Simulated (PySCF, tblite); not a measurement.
# CH8Ge3O2: geometry, infrared bands and NMR shifts

Wanted: the infrared bands and NMR shifts of CH8Ge3O2 (`O=[C](O)[GeH2][GeH2][GeH3]`), by calculation.

Programs: tblite 0.8.0 and PySCF 2.14.0, with density-fitted response routines of our own. Each step states its level of theory. These are calculated values for one molecule in the gas phase, unless marked as measured. Atoms are numbered from 0 throughout.

### Step 1. The molecule as given

14 atoms, charge 0, multiplicity 1; geometry from: force field or distance geometry start.

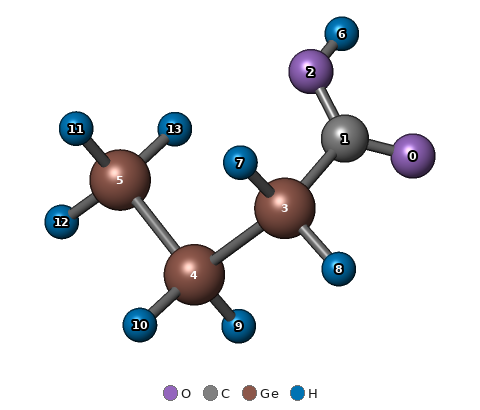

The starting geometry (oxygen purple, carbon grey, germanium brown, hydrogen blue), atoms numbered.

### Step 2. Relaxing the molecule with GFN2-xTB

Job settings and geometry (Å):

```
{"job": {"kind": "relax", "xc": "GFN2-xTB", "basis": "xTB"}, "charge": 0, "multiplicity": 1}
O     -2.966200     0.883800     0.506100
C     -1.989900     0.688400    -0.253600
O     -1.385500     1.736900    -0.924200
Ge    -1.258900    -1.073500    -0.418100
Ge     0.782900    -1.197100     0.837200
Ge     2.231000     0.556100     0.088400
H     -1.756000     2.685600    -0.843800
H     -0.962600    -1.373900    -1.898500
H     -2.260800    -2.122100     0.148300
H      0.477500    -1.012400     2.343100
H      1.457600    -2.571500     0.592100
H      2.529900     0.369500    -1.417200
H      3.555200     0.506600     0.904900
H      1.545000     1.923100     0.313100
```

Run with:

```console
$ OMP_NUM_THREADS=1 python probes_run.py task.json out
```

The driver reads the jobs from task.json and runs them one after another.

What it wrote:

```text
step      E/eV     max force
  0    -547.36630    4.365
  1    -547.52982    4.259
  2    -547.66795    0.624
  3    -547.71160    0.673
  4    -547.82431    0.809
  5    -547.84123    0.377
  6    -547.85645    0.188
  7    -547.86070    0.212
  8    -547.87110    0.228
  9    -547.87564    0.184
 10    -547.87953    0.172
 11    -547.88314    0.169
 12    -547.88810    0.170
 13    -547.89193    0.152
 14    -547.89394    0.107
 15    -547.89496    0.083
 16    -547.89590    0.086
 17    -547.89702    0.088
 18    -547.89800    0.094
 19    -547.89862    0.058
 20    -547.89905    0.070
 21    -547.89957    0.071
 22    -547.90032    0.093
 23    -547.90137    0.111
 24    -547.90255    0.079
 25    -547.90346    0.069
 26    -547.90398    0.042
 27    -547.90433    0.057
 28    -547.90463    0.047
 29    -547.90492    0.049
 30    -547.90527    0.066
 31    -547.90567    0.077
 32    -547.90610    0.078
 33    -547.90652    0.062
 34    -547.90686    0.057
 35    -547.90710    0.052
 36    -547.90729    0.036
 37    -547.90750    0.050
 38    -547.90783    0.067
 39    -547.90835    0.094
 40    -547.90901    0.113
 41    -547.90958    0.087
 42    -547.90995    0.042
 43    -547.91028    0.048
 44    -547.91090    0.077
 45    -547.91221    0.154
 46    -547.91442    0.232
 47    -547.91651    0.220
 48    -547.91786    0.146
 49    -547.91742    0.227
 50    -547.91875    0.049
 51    -547.91897    0.070
 52    -547.91998    0.140
 53    -547.92073    0.102
 54    -547.92210    0.070
 55    -547.92323    0.098
 56    -547.92317    0.208
 57    -547.92442    0.144
 58    -547.92483    0.112
 59    -547.92652    0.141
 60    -547.92750    0.167
 61    -547.92943    0.149
 62    -547.93067    0.122
 63    -547.93164    0.094
 64    -547.93247    0.099
 65    -547.93375    0.134
 66    -547.93557    0.154
 67    -547.93729    0.137
 68    -547.93484    0.702
 69    -547.93900    0.072
 70    -547.93953    0.066
 71    -547.94087    0.159
 72    -547.94163    0.093
 73    -547.94407    0.137
 74    -547.94576    0.153
 75    -547.94853    0.149
 76    -547.94919    0.556
 77    -547.95128    0.176
 78    -547.95271    0.080
 79    -547.95355    0.110
 80    -547.95448    0.088
 81    -547.95506    0.076
 82    -547.95639    0.079
 83    -547.95741    0.144
 84    -547.95881    0.215
 85    -547.96052    0.231
 86    -547.96273    0.196
 87    -547.96468    0.096
 88    -547.96595    0.076
 89    -547.96678    0.104
 90    -547.96766    0.124
 91    -547.96887    0.179
 92    -547.97016    0.116
 93    -547.97132    0.115
 94    -547.97213    0.095
 95    -547.97273    0.068
 96    -547.97317    0.054
 97    -547.97343    0.044
 98    -547.97355    0.028
 99    -547.97365    0.025
100    -547.97381    0.036
101    -547.97407    0.050
102    -547.97442    0.046
103    -547.97474    0.036
104    -547.97491    0.027
105    -547.97502    0.027
106    -547.97516    0.038
107    -547.97543    0.044
108    -547.97585    0.041
109    -547.97632    0.044
110    -547.97663    0.032
111    -547.97676    0.025
112    -547.97682    0.028
113    -547.97688    0.028
114    -547.97696    0.026
115    -547.97706    0.022
116    -547.97719    0.023
117    -547.97731    0.019
118    -547.97740    0.019
119    -547.97744    0.014
120    -547.97747    0.010
121    -547.97749    0.011
122    -547.97752    0.017
123    -547.97756    0.016
124    -547.97761    0.022
125    -547.97769    0.021
126    -547.97779    0.023
127    -547.97788    0.022
128    -547.97795    0.021
129    -547.97802    0.024
130    -547.97808    0.024
131    -547.97815    0.033
132    -547.97824    0.027
133    -547.97834    0.028
134    -547.97845    0.025
135    -547.97853    0.027
136    -547.97861    0.025
137    -547.97867    0.024
138    -547.97876    0.020
139    -547.97884    0.027
140    -547.97896    0.031
141    -547.97909    0.036
142    -547.97924    0.037
143    -547.97937    0.033
144    -547.97948    0.034
145    -547.97956    0.042
146    -547.97962    0.029
147    -547.97966    0.046
148    -547.97970    0.026
149    -547.97977    0.025
150    -547.97986    0.016
151    -547.97991    0.011
152    -547.97994    0.011
153    -547.97995    0.009
```

Relaxation path: (not every step is listed)

| step | energy from step 0 (eV) | largest force (eV/Å) |
| --- | --- | --- |
| 0 | 0.0000 | 4.3651 |
| 1 | -0.1635 | 4.2585 |
| 2 | -0.3016 | 0.6242 |
| 3 | -0.3453 | 0.6727 |
| 4 | -0.4580 | 0.8092 |
| 5 | -0.4749 | 0.3770 |
| 6 | -0.4901 | 0.1879 |
| 7 | -0.4944 | 0.2115 |
| 8 | -0.5048 | 0.2282 |
| 22 | -0.5340 | 0.0934 |
| 36 | -0.5410 | 0.0362 |
| 50 | -0.5525 | 0.0494 |
| 64 | -0.5662 | 0.0992 |
| 78 | -0.5864 | 0.0796 |
| 92 | -0.6039 | 0.1156 |
| 106 | -0.6089 | 0.0376 |
| 120 | -0.6112 | 0.0100 |
| 134 | -0.6121 | 0.0252 |
| 148 | -0.6134 | 0.0263 |
| 149 | -0.6135 | 0.0248 |
| 150 | -0.6136 | 0.0157 |
| 151 | -0.6136 | 0.0115 |
| 152 | -0.6136 | 0.0112 |
| 153 | -0.6137 | 0.0085 |

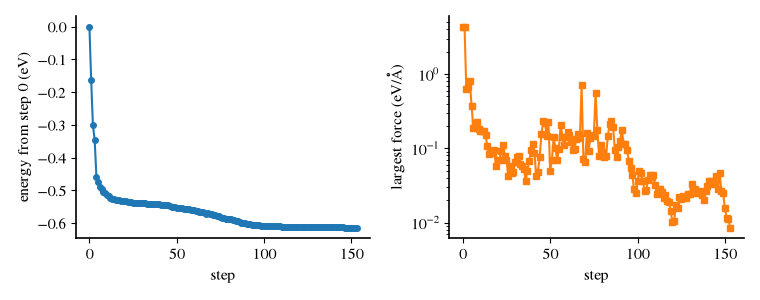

Energy and largest force along the relaxation.

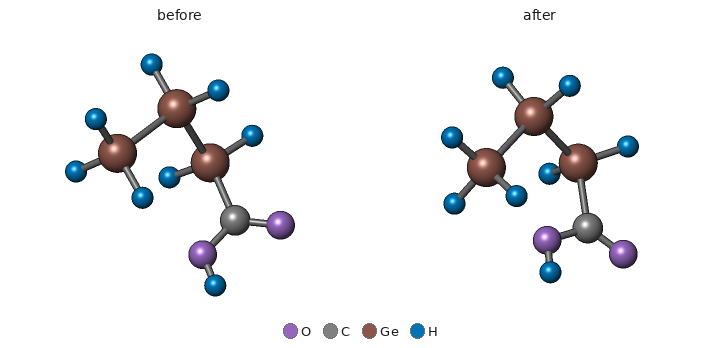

Before and after, at one scale.

Distances of close pairs at the start and the end, largest changes first:

| bond | before (Å) | after (Å) | change (Å) |
| --- | --- | --- | --- |
| C1–Ge3 | 1.915 | 1.983 | +0.068 |
| O0–C1 | 1.252 | 1.199 | -0.053 |
| Ge3–H8 | 1.557 | 1.505 | -0.052 |
| Ge5–H12 | 1.556 | 1.505 | -0.052 |
| Ge5–H11 | 1.546 | 1.496 | -0.050 |
| O2–H6 | 1.022 | 0.973 | -0.048 |
| Ge5–H13 | 1.546 | 1.499 | -0.047 |
| Ge4–H10 | 1.551 | 1.512 | -0.038 |

The next job starts from the end point, and lists it.

### Step 3. Infrared spectrum with GFN2-xTB

Job settings and geometry (Å):

```
{"job": {"kind": "ir", "xc": "GFN2-xTB", "basis": "xTB"}, "charge": 0, "multiplicity": 1}
O     -2.927220     1.202826    -0.225829
C     -1.870014     0.671057    -0.418756
O     -0.779843     1.362707    -0.798497
Ge    -1.400350    -1.245472    -0.227310
Ge     0.794423    -1.226382     0.731418
Ge     1.991144     0.762390     0.186586
H     -0.977975     2.308673    -0.913518
H     -1.449837    -1.794833    -1.631394
H     -2.547355    -1.903346     0.491453
H      0.679324    -1.389487     2.231891
H      1.555407    -2.470868     0.332546
H      2.002298     1.094439    -1.272044
H      3.437817     0.648949     0.585098
H      1.491503     1.978873     0.906190
```

What it wrote:

```text
mode    cm-1     km/mol
  1      26.9      1.05
  2      36.8      2.34
  3      84.6      1.10
  4      92.0      1.81
  5     197.1      0.35
  6     204.1      3.80
  7     228.2      2.27
  8     262.6     27.23
  9     273.2      1.77
 10     319.4      3.38
 11     344.1     17.88
 12     383.6      1.09
 13     433.4     29.73
 14     436.6     25.86
 15     536.3    719.52
 16     587.1     12.08
 17     613.2     60.28
 18     643.4    178.41
 19     664.0    179.36
 20     704.8    113.76
 21     780.3    470.50
 22     828.2    321.33
 23     861.1     47.13
 24     864.8    199.71
 25     876.7    124.58
 26    1067.7    253.15
 27    1175.0     19.34
 28    1764.5    429.35
 29    1851.6    258.73
 30    1905.4    271.49
 31    1920.5    217.04
 32    1923.9    479.36
 33    1980.5    581.56
 34    2005.1    523.96
 35    2037.8    608.17
 36    3369.2     17.44
```

Which atoms move in the most intense modes:

| cm⁻¹ | km/mol | atoms |
| --- | --- | --- |
| 536 | 719.5 | H10 28 %, H9 23 %, H8 17 % |
| 780 | 470.5 | H11 27 %, H13 26 %, H12 21 %, H9 10 % |
| 828 | 321.3 | H7 44 %, H8 44 % |
| 1764 | 429.4 | C1 59 %, O0 38 % |
| 1924 | 479.4 | H10 47 %, H9 35 % |
| 1980 | 581.6 | H8 65 %, H7 31 % |
| 2005 | 524.0 | H13 47 %, H12 42 % |
| 2038 | 608.2 | H11 72 %, H13 23 % |

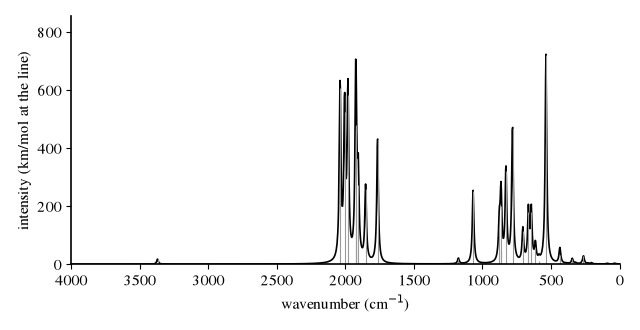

The infrared spectrum from these modes, unscaled. Lines are broadened to a width of 14 cm⁻¹ (Lorentzian).

### Step 4. Nuclear shieldings: PBE0/pcSseg-1

The job, as its differences from that of step 3:

```diff
@@ -1,2 +1,2 @@
-{"job": {"kind": "ir", "xc": "GFN2-xTB", "basis": "xTB"}, "charge": 0, "multiplicity": 1}
+{"job": {"kind": "nmr", "xc": "PBE0", "basis": "pcSseg-1"}, "charge": 0, "multiplicity": 1}
 O     -2.927220     1.202826    -0.225829
```

Level: GIAO PBE0/pcSseg-1 NMR shielding, non-relativistic, gas phase.

What it wrote:

```text
coarse grid: 57568 points
cycle   1  E = -6422.4804554645  dE = -1.267e+00  |g| = 1.657e+00  |ddm| = 3.721e+00
cycle   2  E = -6422.0232377998  dE =  4.572e-01  |g| = 2.185e+00  |ddm| = 2.005e+00
cycle   3  E = -6422.6487502555  dE = -6.255e-01  |g| = 6.287e-01  |ddm| = 1.635e+00
cycle   4  E = -6422.7175529090  dE = -6.880e-02  |g| = 1.476e-01  |ddm| = 4.017e-01
cycle   5  E = -6422.7203206283  dE = -2.768e-03  |g| = 5.799e-02  |ddm| = 1.132e-01
cycle   6  E = -6422.7208813004  dE = -5.607e-04  |g| = 1.144e-02  |ddm| = 3.667e-02
cycle   7  E = -6422.7208991844  dE = -1.788e-05  |g| = 2.411e-03  |ddm| = 9.841e-03
cycle   8  E = -6422.7209005780  dE = -1.394e-06  |g| = 5.464e-04  |ddm| = 2.806e-03
final grid: 115720 points
cycle   9  E = -6422.7209070923  dE =  3.112e-08  |g| = 8.928e-04  |ddm| = 1.967e-03
cycle  10  E = -6422.7209066649  dE =  4.274e-07  |g| = 1.788e-03  |ddm| = 1.861e-03
cycle  11  E = -6422.7209072514  dE = -5.865e-07  |g| = 1.892e-04  |ddm| = 1.118e-03
cycle  12  E = -6422.7209072590  dE = -7.569e-09  |g| = 2.801e-05  |ddm| = 1.651e-04
cycle  13  E = -6422.7209072591  dE = -1.019e-10  |g| = 3.397e-06  |ddm| = 1.926e-05
converged SCF energy = -6422.7209072591

GIAO shielding tensors (ppm)
atom      isotropic    diamagn.    paramagn.     s11        s22        s33       span
  0 O     -186.204     400.319    -586.524   -513.892   -261.876    217.155    731.047
  1 C        3.200     250.660    -247.460   -107.522     45.020     72.103    179.625
  2 O       90.306     395.944    -305.638    -78.182    124.178    224.921    303.103
  3 Ge    1587.117    2753.776   -1166.659   1462.167   1638.299   1660.885    198.719
  4 Ge    1686.737    2754.753   -1068.016   1643.431   1676.363   1740.417     96.986
  5 Ge    1655.191    2755.046   -1099.855   1623.565   1644.705   1697.303     73.738
  6 H       25.300      31.598      -6.298     19.181     23.421     33.298     14.117
  7 H       27.397      27.887      -0.490     21.398     21.870     38.922     17.523
  8 H       27.519      27.887      -0.368     20.402     21.817     40.339     19.938
  9 H       28.089      28.756      -0.667     20.869     22.461     40.938     20.069
 10 H       28.121      28.684      -0.563     20.716     22.379     41.269     20.552
 11 H       28.178      29.143      -0.966     21.006     23.733     39.794     18.788
 12 H       28.225      28.562      -0.337     20.713     22.306     41.656     20.943
 13 H       28.352      29.512      -1.160     21.257     23.724     40.075     18.819
```

It took 56 s on 1 thread of Arm Neoverse V1, shared host; peak memory 1 GiB.

Shifts follow as δ = σ(reference) − σ, with reference shieldings (ppm) from runs at the same level and on the same kind of geometry: ¹H TMS 31.72, ¹³C TMS 186.9, ¹⁷O H2O 336.1, ⁷³Ge GeMe4 1331. The references are single molecules in the gas phase, so shifts against H2O, NH3, PH3, H3PO4 or CFCl3 are not on the usual liquid scales and can be off by tens of ppm. Atoms listed in one row are averaged.

| atoms | environment | σ (ppm) | δ (ppm) |
| --- | --- | --- | --- |
| C1 | carbonyl carbon | 3.2 | 183.7 |
| H6 | hydrogen on an acid hydroxyl oxygen | 25.30 | 6.42 |
| H7, H8 | hydrogen on a germanium bonded to C, Ge | 27.46 | 4.26 |
| H9, H10 | hydrogen on a germanium bonded to 2 Ge | 28.11 | 3.61 |
| H11, H12, H13 | hydrogen on a germanium bonded to Ge | 28.25 | 3.47 |
| O0 | carbonyl oxygen | -186.2 | 522.3 |
| O2 | acid hydroxyl oxygen | 90.3 | 245.8 |
| Ge3 | germanium bonded to C, Ge, 2 H | 1587 | -256 |
| Ge5 | germanium bonded to Ge, 3 H | 1655 | -324 |
| Ge4 | germanium bonded to 2 Ge, 2 H | 1687 | -356 |

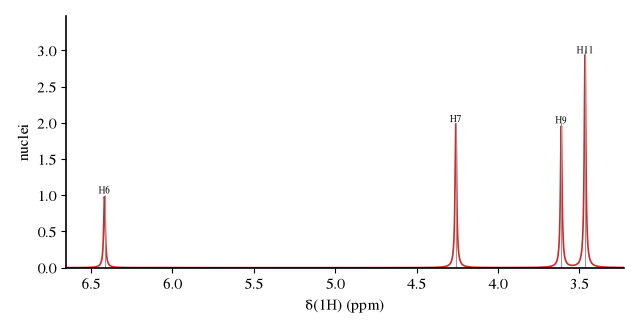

¹H lines at the computed shifts, without couplings. Lines are broadened to a width of 0.01 ppm (Lorentzian).

The run also stored atomic charges by several schemes (e):

| atoms | Mulliken | IAO | Hirshfeld | ESP fit |
| --- | --- | --- | --- | --- |
| O0 | -0.38 | -0.43 | -0.26 | -0.50 |
| C1 | 0.22 | 0.32 | 0.12 | 0.57 |
| O2 | -0.38 | -0.48 | -0.15 | -0.58 |
| Ge3 | 0.25 | 0.33 | 0.24 | 0.11 |
| Ge4 | -0.09 | 0.10 | 0.15 | 0.11 |
| Ge5 | 0.04 | 0.24 | 0.19 | 0.10 |

Hirshfeld charges:

O0 -0.26; C1 0.12; O2 -0.15; Ge3 0.24; Ge4 0.15; Ge5 0.19; H6 0.19; H7 -0.06; H8 -0.05; H9 -0.07; H10 -0.07; H11 -0.07; H12 -0.08; H13 -0.07

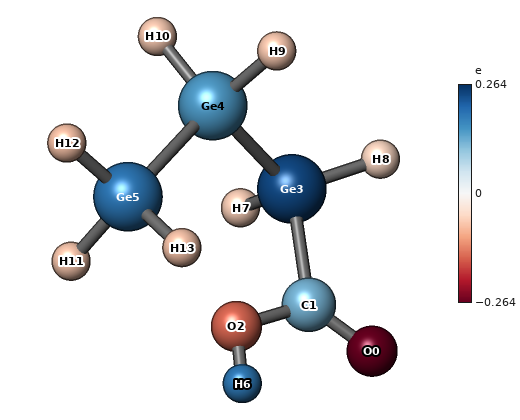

Hirshfeld charges, as colours on the atoms.

Mayer bond orders: O0–C1 1.93, C1–O2 1.06, C1–Ge3 0.74, Ge3–Ge4 0.91, Ge4–Ge5 0.90.

### Step 5. Outcome

```
                                                              quantity                       value
                             strongest single infrared mode (GFN2-xTB)        536 cm⁻¹, 720 km/mol
                                          zero-point energy (GFN2-xTB)               46.2 kcal/mol
                                ¹³C shifts against TMS (PBE0/pcSseg-1)                   183.7 ppm
¹H shifts against TMS (PBE0/pcSseg-1, means over atoms taken as alike)  6.42, 4.26, 3.61, 3.47 ppm
                                ¹⁷O shifts against H2O (PBE0/pcSseg-1)            522.3, 245.8 ppm
                             ⁷³Ge shifts against GeMe4 (PBE0/pcSseg-1)        -256, -324, -356 ppm
```

In words: The optimisation took 153 steps and gained 0.614 eV; among the close pairs (by a distance rule), C1–Ge3 changed most, from 1.915 to 1.983 Å. All 36 modes are real, so the xTB geometry is a minimum. The strongest single mode, at 536 cm⁻¹, is spread over several atoms, H10, H9, H8 among them. Unscaled tight-binding wavenumbers are off by several per cent, some by more. Its intensities can rank the bands wrongly. At PBE0/pcSseg-1: Shielding is most anisotropic at O0 (span 731 ppm, paramagnetic term -587 ppm). Spin-orbit coupling is left out, which matters for shieldings and couplings at and beside the heavy atoms.
